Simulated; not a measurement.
## The 1T-ZrSe2 monolayer under a gate

Aim: charge, voltage and capacitance of the 1T-ZrSe2 monolayer in a field-effect set-up.

Calculated with an electronic-structure code; plane-wave DFT, PBE-D3(BJ), built-in PAW, in the first sound run; inputs show where later runs differ.

**1. The starting structure**

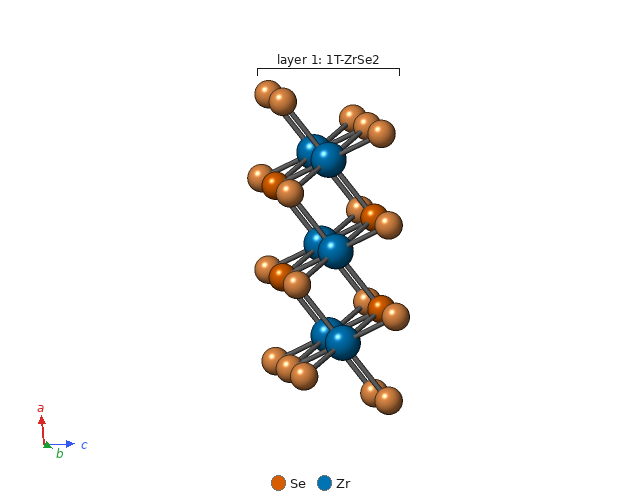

The starting structure, seen from the side, with the c axis across the page (selenium orange, zirconium blue). 2×1×1 cells are drawn. Some periodic images of atoms are drawn too.

The cell holds 3 atoms: 2 Se and 1 Zr. Its edges and angles: a = 3.800 Å, b = 3.800 Å, c = 37.963 Å, α = 90.0°, β = 90.0°, γ = 120.0°. Vacuum lies along c.

**2. Relaxation**

The starting cell is a guess, so the in-plane lattice and the atoms are relaxed first, with the slab cut off from its images along the normal.

input.yaml reads:

```yaml
crystal:
  lattice:
    - [3.8, 0.0, 0.0]
    - [-1.9, 3.2908965344, 0.0]
    - [0.0, 0.0, 37.9633461679]
  atoms:
    - { symbol: Se, position: [0.6666666667, 0.3333333333, 0.4543856573] }
    - { symbol: Zr, position: [0.0, 0.0, 0.5] }
    - { symbol: Se, position: [0.3333333333, 0.6666666667, 0.5456143427] }
  periodic: [true, true, false]
kpoints:
  mp_grid: { grid: [12, 12, 1] }
hamiltonian:
  xc: pbe
  dispersion: d3bj
scf:
  occupations: { method: fermi_dirac, width: 0.05 }
  convergence: { dr2_threshold: 1.0e-09 }
relax:
  f_tol: 0.004
  max_steps: 90
  cell: {}
output:
  write_potential: true
  write_density: true
  volumetric_format: npy
```

Launch:

```
dft run input.yaml --threads 4 --pin off --max-ram 8192MiB --backend cpu --events-out ev --progress --plain --runs-dir out
```

Numbers of over 12 decimals in the logs are rounded to 6 here.

What it wrote:

```text
Warning: relax.cell: scf.convergence.dr2_threshold = 1e-9 eV is looser than the 1.65506566831e-10 eV advised for a relaxation that steers and ends on the stress (1e-10 eV for each atom of the cell: 3, times the square of relax.cell.stress_2d_tol = 0.05 N/m over 13.5 Å (the atoms' height at the walk's start and 5 Å past either face), 3.714e-2 GPa, over a crystal's default 0.05). What an SCF threshold leaves in a stress goes as its square root, and in the free energy as the threshold itself, and one threshold admits the most on a small cell: [figures from the program's tests cut] Set scf.convergence.dr2_threshold to 1.65506566831e-10 eV or tighter. [rest of the remark cut]
Engine: dft, x86_64-unknown-linux-gnu
Pseudopotentials: kind: paw
Pseudopotential: Se, paw, valence charge 16, recommended cutoff 420 eV (normal), Se.paw
Pseudopotential: Zr, paw, valence charge 12, recommended cutoff 420 eV (normal), Zr.paw
Functional definition: PBE
  parameter kappa = 0.804
  parameter beta = 0.066725
  exchange = pbe_x(kappa = kappa, mu = beta*pi^2/3)
  correlation = pbe_c(beta = beta)
Crystal: 3 atoms, lattice volume = 474.747 Å³
Basis set: ecut = 420 eV, 9307 PW (Γ), exchange–correlation on 54×54×512 points (8 copies of the dense FFT grid, shifted against one another)
Bands: 27, of which v1, the nominal top of the filled ones, is band 22 counted from 1 (21 counted from 0)
Symmetry: 12 space group operations
Space group: P-3m1 (ITA 164), of the structure as read, at distance tolerance 7.8e-5 Å
k-points: 19 of 144
Non-local potential: Se, projectors of the file, l = 0: 2, l = 1: 2, l = 2: 3, l = 3: 1
Non-local potential: Zr, projectors of the file, l = 0: 3, l = 1: 2, l = 2: 2, l = 3: 2
PAW form: soft (Blöchl's): semilocal exchange-correlation on the pseudo side does not see the compensation charge
PAW one-centre angular grid: Se, 590 points (default); XC on 64 Gauss nodes
PAW one-centre angular grid: Zr, 590 points (default); XC on 64 Gauss nodes
Initial density: superposition of atomic densities (neutral atoms: chi_scale 0, normalization atom), corrected by the library's trained network
Initial wavefunctions: pseudopotential atomic-orbital guess
Functional: x = pbe(κ = 0.804, μ = 0.219515), c = pbe(β = 0.066725)
SCF iter   1: F=—  HF=-15126.633117 eV  |F-HF|=—  |Δ(HF+E_count)|=         —  Δρ=5.63e-4  dr2=2.95e-3  ethr=1.77e-3  ⟨swp⟩=10.7  Hψ=2942  notcnv=0
preconditioner: auto → LDOS  [insulator: Δε(μ)=0.147 eV  Ē_g=7.345 eV  σ=0.050 eV  W_gap=0.60  n_scr=22 (ndim 8)  ℏωp=6.8 eV  f_vac=0.810  D(μ)=0.27/eV (n_scr^D=2)  ε∞_Penn≈1.9  β→1.0]
SCF iter   2: F=—  HF=-15126.633192 eV  |F-HF|=—  |Δ(HF+E_count)|=   7.52e-5  Δρ=7.34e-4  dr2=1.68e-2  ethr=6.70e-6  ⟨swp⟩=3.9  Hψ=1535  notcnv=0  defer=3
SCF iter   3: F=—  HF=-15126.630827 eV  |F-HF|=—  |Δ(HF+E_count)|=   2.37e-3  Δρ=3.73e-4  dr2=2.28e-3  ethr=6.70e-6  ⟨swp⟩=3.3  Hψ=1099  notcnv=0  defer=3
SCF iter   4: F=—  HF=-15126.630507 eV  |F-HF|=—  |Δ(HF+E_count)|=   3.20e-4  Δρ=4.73e-5  dr2=3.66e-5  ethr=5.18e-6  ⟨swp⟩=2.1  Hψ=633  notcnv=0  defer=3
SCF iter   5: F=—  HF=-15126.630509 eV  |F-HF|=—  |Δ(HF+E_count)|=   2.11e-6  Δρ=2.17e-5  dr2=5.25e-6  ethr=8.31e-8  ⟨swp⟩=4.0  Hψ=1215  notcnv=0  defer=3
SCF iter   6: F=—  HF=-15126.630512 eV  |F-HF|=—  |Δ(HF+E_count)|=   3.07e-6  Δρ=2.52e-6  dr2=2.21e-8  ethr=1.19e-8  ⟨swp⟩=2.3  Hψ=670  notcnv=0  defer=3
SCF iter   7: F=—  HF=-15126.630597 eV  |F-HF|=—  |Δ(HF+E_count)|=   8.49e-5  Δρ=7.26e-7  dr2=3.21e-9  ethr=5.02e-11  ⟨swp⟩=3.9  Hψ=1201  notcnv=0  defer=3
SCF iter   8: F=-15126.630597 eV  HF=-15126.630597 eV  |F-HF|=3.77e-9  |Δ(HF+E_count)|=   9.03e-9  Δρ=3.00e-7  dr2=5.31e-10  ethr=2.27e-12  ⟨swp⟩=11.3  Hψ=3517  notcnv=0
SCF 1 converged in 8 iterations: F = -15126.630597 eV  dr2 = 5.31e-10
  greatest PAW one-centre occupation: 1.000 electrons in one spin orbital (limit 2), on the Se atom at site 2 (counted from 0), in its partial waves of l = 2
relax step   1: F+E_penalty+E_count = -15126.63059727 eV  Δ(F+E_penalty+E_count) = +0.000e0 eV  max|allowed force component| = 1.419e0 eV/Å  Δτ_max = 0.0000 Å  P = -3.691 N/m  Ω = 474.747 Å³  fix = [c, alpha, beta]  reactions: c -0.000 N/m  (8 SCF iters, accepted)
Crystal: 3 atoms, lattice volume = 470.161 Å³
Basis set: ecut = 420 eV, 9235 PW (Γ), exchange–correlation on 54×54×512 points (8 copies of the dense FFT grid, shifted against one another)
Initial density: handed on by an earlier stage of this run
Initial wavefunctions: those handed on with the density
iter 1 solved again at ethr=6.10e-4 eV; its pass at ethr=3.10e-3 eV (dr2=2.68e-1 eV) is discarded
SCF iter   1: F=—  HF=-15126.897126 eV  |F-HF|=—  |Δ(HF+E_count)|=         —  Δρ=3.94e-3  dr2=2.71e-1  ethr=6.10e-4  ⟨swp⟩=1.8  Hψ=3211  notcnv=0
preconditioner: auto → Resta (q_TF=auto, 1.838 Å⁻¹)  ε∞=1.8  [insulator: Δε(μ)=0.445 eV  Ē_g=7.777 eV  σ=0.050 eV  W_gap=0.97  n_scr=22 (ndim 8)  ℏωp=6.9 eV  f_vac=0.820  D(μ)=0.02/eV (n_scr^D=0)  ε∞_Penn≈1.8  vacuum switching on, ρ_ref=4.4e-3 e/Å³]
SCF iter   2: F=—  HF=-15126.875546 eV  |F-HF|=—  |Δ(HF+E_count)|=   2.16e-2  Δρ=3.20e-3  dr2=1.43e-1  ethr=6.10e-4  ⟨swp⟩=3.7  Hψ=887  notcnv=0
SCF iter   3: F=—  HF=-15126.848773 eV  |F-HF|=—  |Δ(HF+E_count)|=   2.68e-2  Δρ=1.02e-3  dr2=4.66e-3  ethr=3.26e-4  ⟨swp⟩=3.1  Hψ=955  notcnv=0
SCF iter   4: F=—  HF=-15126.847990 eV  |F-HF|=—  |Δ(HF+E_count)|=   7.83e-4  Δρ=2.40e-4  dr2=2.75e-4  ethr=1.06e-5  ⟨swp⟩=3.3  Hψ=882  notcnv=0
SCF iter   5: F=—  HF=-15126.847999 eV  |F-HF|=—  |Δ(HF+E_count)|=   8.39e-6  Δρ=6.41e-5  dr2=1.98e-5  ethr=6.25e-7  ⟨swp⟩=3.9  Hψ=1098  notcnv=0
SCF iter   6: F=—  HF=-15126.848034 eV  |F-HF|=—  |Δ(HF+E_count)|=   3.55e-5  Δρ=1.69e-5  dr2=1.12e-6  ethr=4.49e-8  ⟨swp⟩=2.8  Hψ=796  notcnv=0
SCF iter   7: F=—  HF=-15126.848118 eV  |F-HF|=—  |Δ(HF+E_count)|=   8.36e-5  Δρ=3.90e-6  dr2=6.90e-8  ethr=2.54e-9  ⟨swp⟩=3.9  Hψ=1166  notcnv=0
SCF iter   8: F=—  HF=-15126.848118 eV  |F-HF|=—  |Δ(HF+E_count)|=   2.10e-7  Δρ=1.05e-6  dr2=6.78e-9  ethr=1.57e-10  ⟨swp⟩=3.6  Hψ=1129  notcnv=0
SCF iter   9: F=-15126.848118 eV  HF=-15126.848118 eV  |F-HF|=5.93e-10  |Δ(HF+E_count)|=   8.94e-9  Δρ=2.10e-7  dr2=3.83e-10  ethr=2.27e-12  ⟨swp⟩=11.7  Hψ=3567  notcnv=0
SCF 2 converged in 9 iterations: F = -15126.848118 eV  dr2 = 3.83e-10
relax step   2: F+E_penalty+E_count = -15126.84811801 eV  Δ(F+E_penalty+E_count) = -2.175e-1 eV  max|allowed force component| = 4.613e-1 eV/Å  Δτ_max = 0.1950 Å  P = +0.489 N/m  Ω = 470.161 Å³  energy of the carried Pulay correction = +6.284e-5 eV  fix = [c, alpha, beta]  reactions: c +0.000 N/m  (9 SCF iters, accepted)
Crystal: 3 atoms, lattice volume = 467.038 Å³
Basis set: ecut = 420 eV, 9199 PW (Γ), exchange–correlation on 54×54×512 points (8 copies of the dense FFT grid, shifted against one another)
iter 1 solved again at ethr=3.77e-5 eV; its pass at ethr=3.10e-3 eV (dr2=1.66e-2 eV) is discarded
SCF iter   1: F=—  HF=-15126.873403 eV  |F-HF|=—  |Δ(HF+E_count)|=         —  Δρ=1.02e-3  dr2=1.43e-2  ethr=3.77e-5  ⟨swp⟩=2.2  Hψ=2914  notcnv=0
preconditioner: auto → Resta (q_TF=auto, 1.840 Å⁻¹)  ε∞=1.8  [insulator: Δε(μ)=0.457 eV  Ē_g=7.837 eV  σ=0.050 eV  W_gap=0.98  n_scr=22 (ndim 8)  ℏωp=6.9 eV  f_vac=0.815  D(μ)=0.02/eV (n_scr^D=0)  ε∞_Penn≈1.8  vacuum switching on, ρ_ref=4.5e-3 e/Å³]
SCF iter   2: F=—  HF=-15126.872474 eV  |F-HF|=—  |Δ(HF+E_count)|=   9.29e-4  Δρ=8.15e-4  dr2=9.61e-3  ethr=3.26e-5  ⟨swp⟩=2.9  Hψ=843  notcnv=0
SCF iter   3: F=—  HF=-15126.870917 eV  |F-HF|=—  |Δ(HF+E_count)|=   1.56e-3  Δρ=3.14e-4  dr2=5.12e-4  ethr=2.18e-5  ⟨swp⟩=2.6  Hψ=830  notcnv=0
SCF iter   4: F=—  HF=-15126.870836 eV  |F-HF|=—  |Δ(HF+E_count)|=   8.07e-5  Δρ=8.19e-5  dr2=7.23e-5  ethr=1.16e-6  ⟨swp⟩=3.0  Hψ=854  notcnv=0
SCF iter   5: F=—  HF=-15126.870841 eV  |F-HF|=—  |Δ(HF+E_count)|=   4.30e-6  Δρ=1.82e-5  dr2=1.64e-6  ethr=1.64e-7  ⟨swp⟩=3.1  Hψ=884  notcnv=0
SCF iter   6: F=—  HF=-15126.870925 eV  |F-HF|=—  |Δ(HF+E_count)|=   8.40e-5  Δρ=5.24e-6  dr2=1.17e-7  ethr=3.72e-9  ⟨swp⟩=3.6  Hψ=1020  notcnv=0
SCF iter   7: F=—  HF=-15126.870925 eV  |F-HF|=—  |Δ(HF+E_count)|=   2.23e-7  Δρ=1.92e-6  dr2=5.13e-8  ethr=2.65e-10  ⟨swp⟩=3.1  Hψ=1039  notcnv=0
SCF iter   8: F=—  HF=-15126.870925 eV  |F-HF|=—  |Δ(HF+E_count)|=   4.31e-8  Δρ=4.46e-7  dr2=1.82e-9  ethr=1.17e-10  ⟨swp⟩=3.0  Hψ=784  notcnv=0
SCF iter   9: F=-15126.870925 eV  HF=-15126.870925 eV  |F-HF|=2.60e-10  |Δ(HF+E_count)|=   2.57e-9  Δρ=1.07e-7  dr2=1.72e-10  ethr=2.27e-12  ⟨swp⟩=11.1  Hψ=3430  notcnv=0
SCF 3 converged in 9 iterations: F = -15126.870925 eV  dr2 = 1.72e-10
relax step   3: F+E_penalty+E_count = -15126.87092501 eV  Δ(F+E_penalty+E_count) = -2.281e-2 eV  max|allowed force component| = 3.844e-2 eV/Å  Δτ_max = 0.0545 Å  P = -0.399 N/m  Ω = 467.038 Å³  energy of the carried Pulay correction = +1.060e-4 eV  fix = [c, alpha, beta]  reactions: c -0.000 N/m  (9 SCF iters, accepted)
[...]
relax step   4: F+E_penalty+E_count = -15126.87196786 eV  Δ(F+E_penalty+E_count) = -1.043e-3 eV  max|allowed force component| = 7.768e-3 eV/Å  Δτ_max = 0.0016 Å  P = -0.115 N/m  Ω = 464.486 Å³  energy of the carried Pulay correction = +1.414e-4 eV  fix = [c, alpha, beta]  reactions: c -0.000 N/m  (7 SCF iters, accepted)
[...]
relax step   5: F+E_penalty+E_count = -15126.87207862 eV  Δ(F+E_penalty+E_count) = -1.108e-4 eV  max|allowed force component| = 5.563e-4 eV/Å  Δτ_max = 0.0010 Å  P = -0.010 N/m  Ω = 463.478 Å³  energy of the carried Pulay correction = +1.555e-4 eV  fix = [c, alpha, beta]  reactions: c -0.000 N/m  (6 SCF iters, accepted)
Initial wavefunctions: pseudopotential atomic-orbital guess (no wavefunctions were taken with the density)
iter 1 solved again at ethr=6.28e-7 eV; its pass at ethr=3.10e-3 eV (dr2=2.76e-4 eV) is discarded
SCF iter   1: F=—  HF=-15126.871807 eV  |F-HF|=—  |Δ(HF+E_count)|=         —  Δρ=8.38e-6  dr2=4.71e-8  ethr=6.28e-7  ⟨swp⟩=5.9  Hψ=4782  notcnv=0
eigensolver tolerance schedule: the retry pair's looser diagonalisation over-reported the residual by 5870.24 of it (diagonalisation noise at an unbounded share of the residual, at the tolerance the schedule requests for it); recorded, not acted on — ethr = c·dr2/N_el stays at c = 1.0e-1
preconditioner: auto → Resta (q_TF=auto, 1.843 Å⁻¹)  ε∞=1.8  [insulator: Δε(μ)=0.380 eV  Ē_g=7.839 eV  σ=0.050 eV  W_gap=0.95  n_scr=22 (ndim 8)  ℏωp=6.9 eV  f_vac=0.816  D(μ)=0.04/eV (n_scr^D=0)  ε∞_Penn≈1.8  vacuum switching on, ρ_ref=4.5e-3 e/Å³]
SCF iter   2: F=—  HF=-15126.871903 eV  |F-HF|=—  |Δ(HF+E_count)|=   9.57e-5  Δρ=4.30e-6  dr2=1.27e-8  ethr=1.07e-10  ⟨swp⟩=4.8  Hψ=1588  notcnv=0
SCF iter   3: F=—  HF=-15126.871903 eV  |F-HF|=—  |Δ(HF+E_count)|=   2.67e-8  Δρ=1.43e-6  dr2=1.95e-9  ethr=2.88e-11  ⟨swp⟩=2.6  Hψ=780  notcnv=0
SCF iter   4: F=—  HF=-15126.871903 eV  |F-HF|=—  |Δ(HF+E_count)|=   4.30e-9  Δρ=3.99e-7  dr2=1.37e-9  ethr=2.27e-12  ⟨swp⟩=16.6  Hψ=4045  notcnv=0
SCF iter   5: F=-15126.871903 eV  HF=-15126.871903 eV  |F-HF|=1.46e-10  |Δ(HF+E_count)|=  1.02e-10  Δρ=1.30e-7  dr2=5.35e-11  ethr=2.27e-12  ⟨swp⟩=8.9  Hψ=2779  notcnv=0
SCF 6 converged in 5 iterations: F = -15126.871903 eV  dr2 = 5.35e-11
relax step   6: F+E_penalty+E_count = -15126.87190312 eV  Δ(F+E_penalty+E_count) = +1.755e-4 eV  max|allowed force component| = 6.632e-4 eV/Å  Δτ_max = 0.0000 Å  P = -0.009 N/m  Ω = 463.478 Å³  fix = [c, alpha, beta]  reactions: c -0.000 N/m  stress off target by 9.12e-3 N/m on what of the cell is left free  SCF on the basis re-selected at this cell (its energy is not comparable with the rows above)  (5 SCF iters)
basis re-selected at this cell: Δ(F+E_penalty+E_count) = +1.755e-4 eV, ΔP = +0.001 N/m vs the last step (what re-selecting the basis moved, of the pressure what is left beyond the Pulay correction that the steps carried, after the strain that the cell walked since its last selection, with what the two solves' SCF thresholds leave and, on support functions, any second-order correction that the steps lacked; it is no m [...]
SCF converged after 5 iterations
Free energy (F): -15126.871903 eV
Harris-Foulkes:  -15126.871903 eV  (|F-HF|=1.46e-10)
Internal energy: -15126.871394 eV  (E = F + TS)
E sigma→0 (E₀):  -15126.871648 eV
Entropy (-TS):   -0.000510 eV (-0.170 meV/atom)
Fermi energy:    -5.354924 eV
--- Per-component energies (eV) ---
  E_band       = -1522.260980
  E_kinetic    = 570.183852
  E_local      = -117943.458125  (includes V_loc(G=0)·N_el)
  E_nonlocal   = -1114.135331
  E_hartree    = 58496.947501
  E_xc         = -371.086392
  E_vxc        = -388.470246  (∫ρ·V_xc dr)
  E_paw        = -6775.246070  (= ΣΔE_a)
  E_vpaw       = 359.725588  (= ΣTr[D̂ρ^β])
  E_aug_tail   = -0.001162  (compensation charges beyond the density's cutoff)
  E_ewald      = 52010.742807
  E_disp       = -0.818473  (pairwise vdW)
  E_smearing   = -0.000510  (= −TS)
  E_closure    = 0.000000  (closes the sum)
  Σ components = -15126.871903   (vs F -15126.871903, Δ=0.00e0)
--- Forces (eV/Å), atoms counted from 1 ---
  atom   1  Se     0.00000000    -0.00000000    -0.00066322
  atom   2  Zr    -0.00000000     0.00000000     0.00000000
  atom   3  Se     0.00000000     0.00000000     0.00066322
  max |Σ_I F_I| component: 4.63e-18 eV/Å
--- 2D stress c σ (N/m, compression-positive) ---
       -0.009119      -0.000000      -0.000000
       -0.000000      -0.009119       0.000000
       -0.000000       0.000000      -0.000000
  P = ½ c Tr σ = -0.0091 N/m
--- Band table (eV; the first three rows and the last of 19) ---
  k-point 0: bands = [... 18 lower, -8.0266, -6.7693, -5.5205, -5.5205, -4.4181, -4.4181, -3.8999, -1.0433, ... 1 higher]
  k-point 1: bands = [... 18 lower, -7.9926, -6.5658, -6.1205, -5.7853, -4.3501, -4.1301, -3.7305, -1.4917, ... 1 higher]
  k-point 2: bands = [... 18 lower, -7.9154, -7.1643, -6.3271, -6.2004, -4.4859, -3.6606, -3.3948, -1.9331, ... 1 higher]
  k-point 18: bands = [... 18 lower, -9.0219, -7.7235, -7.7235, -7.5811, -3.6160, -3.1120, -3.1120, -1.0952, ... 1 higher]
  the weakly bound empty levels are not read free of the cell's end (no_gap_told)
--- Relaxed structure (5 steps of the walk, 5 accepted, 1 SCFs on fresh bases) ---
  F+E_penalty+E_count = -15126.87190312 eV   max|allowed force component| = 6.632e-4 eV/Å   (the final SCF, on the basis selected at the relaxed cell)
  cell:  # Å, volume = 463.4784 Å³
    - [3.754630, 0.0, 0]
    - [-1.877315, 3.251605, 0]
    - [0, 0, 37.9633461679]
  atoms:
    - { symbol: Se, position: [0.666667, 0.333333, 0.458016] }
    - { symbol: Zr, position: [0, 0, 0.500000] }
    - { symbol: Se, position: [0.333333, 0.666667, 0.541984] }
```

Wall time 17 s (4 threads of Intel Xeon Platinum 8488C (Sapphire Rapids), shared host); peak memory 0.95 GiB.

Relaxation path:

| step | energy less that of the first step (eV) | largest force component (eV/Å) | volume (Å³) |
| --- | --- | --- | --- |
| 1 | 0.0000 | 1.4191 | 474.75 |
| 2 | -0.2175 | 0.4613 | 470.16 |
| 3 | -0.2403 | 0.0384 | 467.04 |
| 4 | -0.2414 | 0.0078 | 464.49 |
| 5 | -0.2415 | 0.0006 | 463.48 |
| 6* | -0.2413 | 0.0007 | 463.48 |

Relaxation steps marked * repeat the geometry before them on a plane-wave basis chosen anew for their cell, so energy and pressure can jump there.

The run keeps the 12 symmetry operations that it works with, so distortions that break them were not tested.

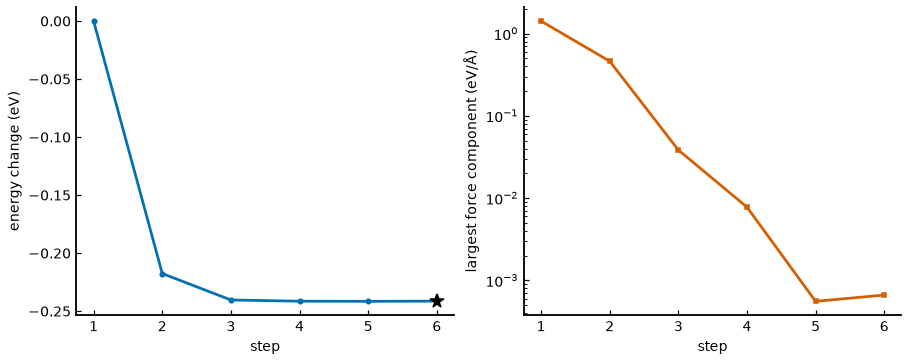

Energy and largest force along the relaxation. Stars mark steps on a basis chosen anew.

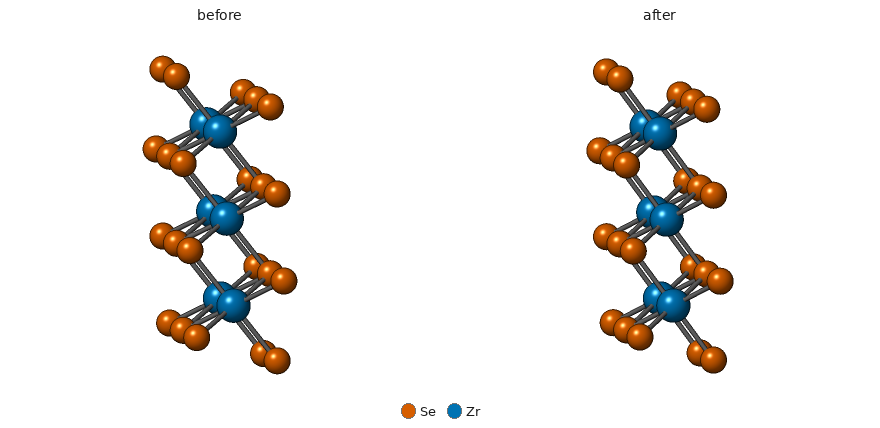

Before and after, at one scale.

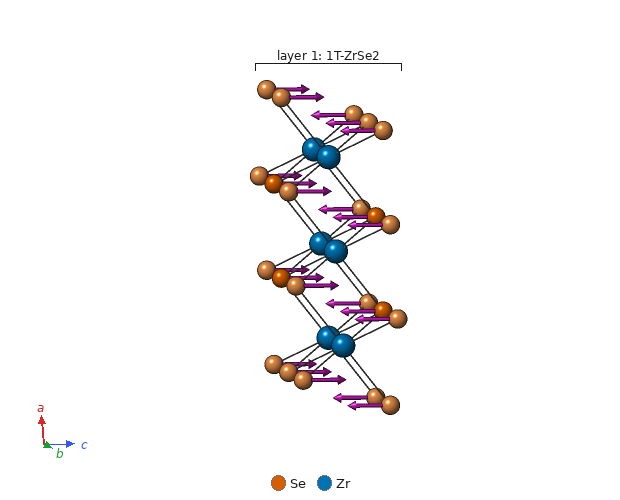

Displacements in the relaxation, exaggerated, measured against the changing cell; the longest in the cell stands for 0.14 Å. 2×1×1 cells are drawn. Some periodic images of atoms are drawn too.

| cell as run | before | after | change |
| --- | --- | --- | --- |
| a (Å) | 3.800 | 3.755 | -1.2 % |
| b (Å) | 3.800 | 3.755 | -1.2 % |

The atoms that moved most (Å, along periodic axes as changes of fractional coordinates times the final cell, across vacuum about the mean position):

| atom | dx | dy | dz | length |
| --- | --- | --- | --- | --- |
| Se3 | 0.000 | 0.000 | -0.138 | 0.138 |
| Se1 | 0.000 | 0.000 | 0.138 | 0.138 |

Final coordinates:

```xyz
3
Lattice="3.7546 0.0000 0.0000 -1.8773 3.2516 0.0000 0.0000 0.0000 37.9633" Properties=species:S:1:pos:R:3
Se    1.8773    1.0839   17.3878
Zr    0.0000    0.0000   18.9817
Se    0.0000    2.1677   20.5755
```

This step gave:

```
energy at zero smearing : -15126.8716 eV
```

The lattice constant a goes from 3.800 to 3.755 Å.

(Continued in part 2 of 4.)

[Logs are printed without paths, hosts, clocks, repeated set-up lines and the standing remarks that a program may print on its own settings, such as how far it seeks lower states.]

[Hosts, paths, dates, database ids (printed as entryN), source tags and the programs' standing remarks are cut or masked in the printed files.]

[Maps of the electrostatic potential energy from the program leave out the sawtooth potential of an applied field or a dipole correction, so their vacuum need not be flat; planar profiles and work functions include it.]
